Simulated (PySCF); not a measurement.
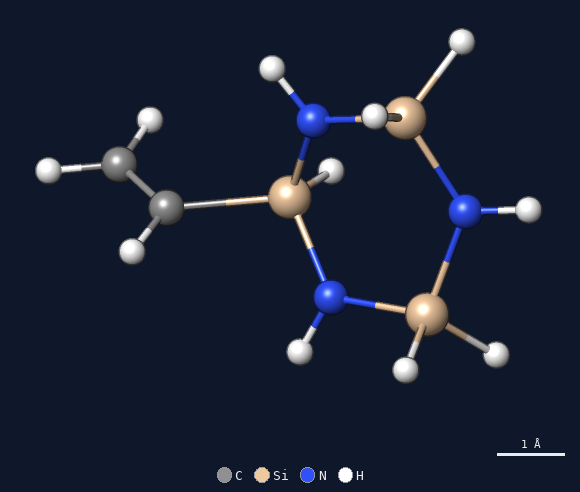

C₂H₁₁N₃Si₃, before the relaxation. A ball-and-stick model, seen at a tilt.

The start comes from GFN2-xTB.

These are results of PBE0-D3(BJ)/def2-SVP geometry optimisation, gas phase (PySCF 2.14.0, density-fitted response routines), not measurements.

```xyz
19

C     3.5363   -0.1973   -0.5474
C     2.4411    0.3892   -0.0976
Si    0.7011   -0.0723   -0.6480
N    -0.2782    1.3511   -0.5881
Si   -1.9894    1.4204   -0.3936
N    -2.5007   -0.1817   -0.0063
Si   -1.6451   -1.3909    0.8786
N     0.0227   -1.1889    0.4856
H     3.4898   -0.9852   -1.2817
H     4.5280    0.0732   -0.2152
H     2.5490    1.1780    0.6375
H     0.7060   -0.6567   -2.0019
H     0.1723    2.2222   -0.8080
H    -2.2790    2.3849    0.6795
H    -2.6763    1.7885   -1.6403
H    -3.4877   -0.3443   -0.1031
H    -1.7983   -1.2406    2.3348
H    -2.1566   -2.6903    0.4207
H     0.6552   -1.8499    0.9022
```

What does the optimiser find from here?

Answer. The energy falls by 19.9 kJ/mol in 13 geometry steps. The atom that moves furthest after the best rigid fit is H9 (0.69 Å). By element the largest moves are H 0.69 Å, C 0.30 Å, N 0.20 Å, Si 0.16 Å. Among the contacts that change: Si3–H12 1.475 → 1.497 Å, Si3–N4 1.729 → 1.746 Å, C1–C2 1.321 → 1.338 Å, C2–Si3 1.882 → 1.866 Å. Bond angles that change, for instance: H17–Si7–H18 111.2° → 106.9°, C2–Si3–H12 111.3° → 107.2°, N8–Si7–H18 111.7° → 115.0°. Among other motions, torsion angles change about C2–Si3 by about 25°. The run took 4.6 min on 1 thread of AMD EPYC 7R43 64-Core Processor, with other jobs on the host.

Final geometry:

```xyz
19

C     3.5062   -0.0383   -0.8055
C     2.4573    0.2385   -0.0214
Si    0.6993   -0.1510   -0.5112
N    -0.2213    1.3320   -0.5597
Si   -1.9480    1.4315   -0.4428
N    -2.4683   -0.1888   -0.0789
Si   -1.7218   -1.3765    0.9516
N    -0.0174   -1.2017    0.6843
H     3.3801   -0.5208   -1.7823
H     4.5366    0.1984   -0.5160
H     2.6461    0.7226    0.9473
H     0.7501   -0.8068   -1.8557
H     0.3179    2.1925   -0.5740
H    -2.3059    2.4535    0.5939
H    -2.6533    1.8237   -1.7054
H    -3.2921   -0.5056   -0.5804
H    -2.0064   -1.2035    2.4132
H    -2.2944   -2.7016    0.5491
H     0.6254   -1.6888    1.3016
```

The end point in the same view:

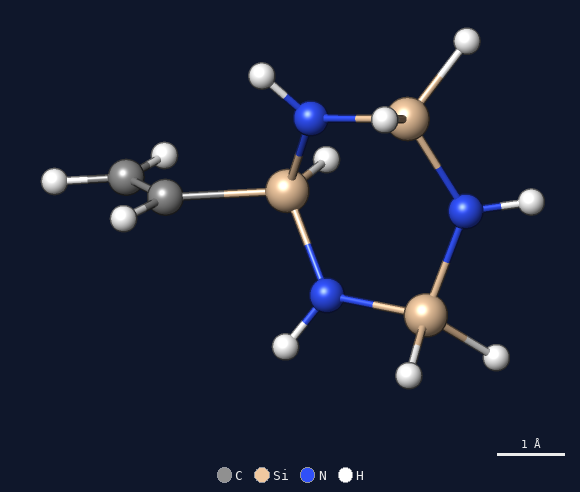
